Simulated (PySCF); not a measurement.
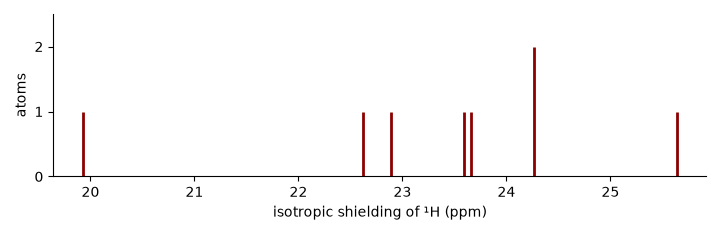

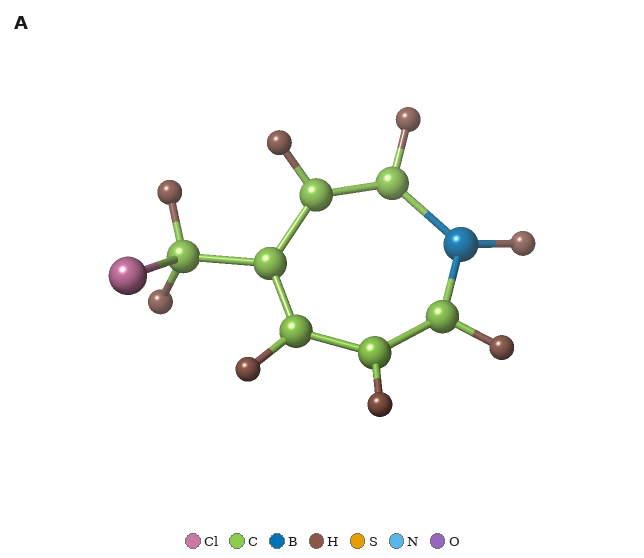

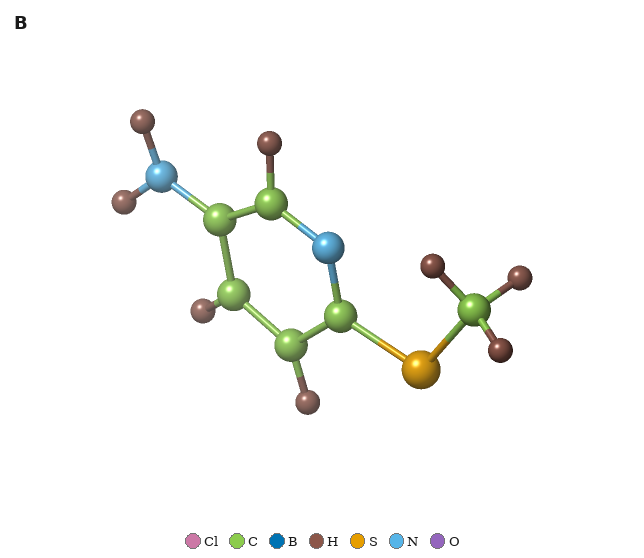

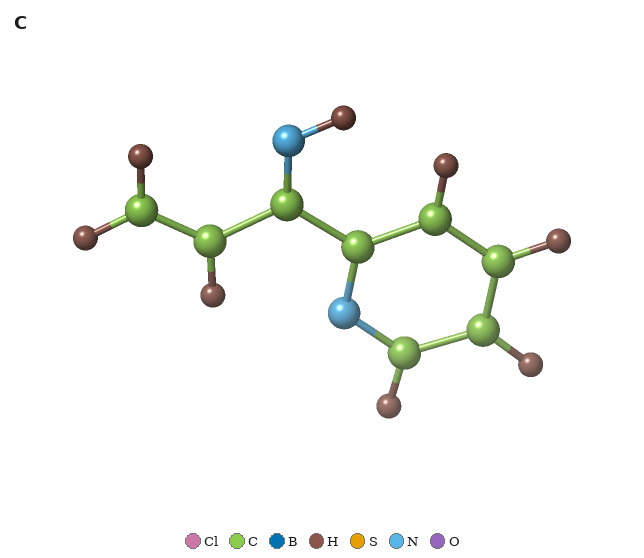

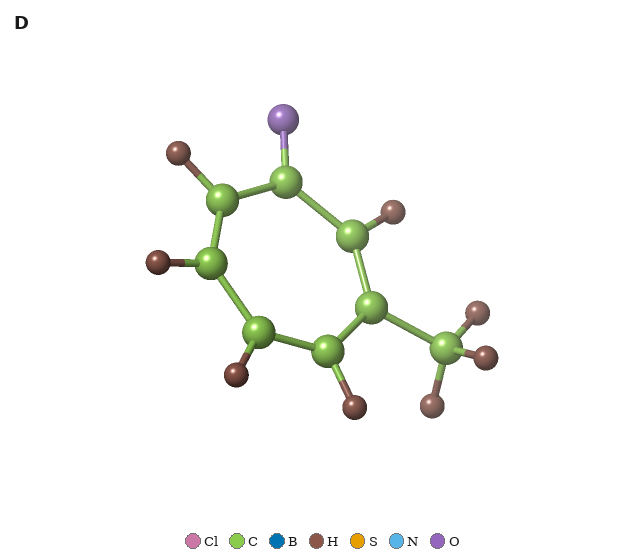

The sticks are computed shieldings of one of the molecules, for one fixed geometry (GFN2-xTB) with near-equal lines merged to their mean. Low shielding means a high chemical shift. Method: GIAO PBE0/pcSseg-1 NMR shielding, non-relativistic, gas phase (PySCF 2.14.0).

> Which molecule gives this pattern?

C, `[H]/N=C(/C=C)c1ccccn1`. Its 8 H atoms give lines at 19.93, 22.62, 22.89, 23.59, 23.66, 24.26 (2 atoms), 25.64 ppm.

Cost: 4 timed runs behind this (PBE0/pcSseg-1 NMR shielding; inputs of 17 to 18 atoms) took 25 to 41 s of wall time each, on one thread of various AMD EPYC, Arm Neoverse and Intel Xeon processors. The hosts were shared with other jobs.
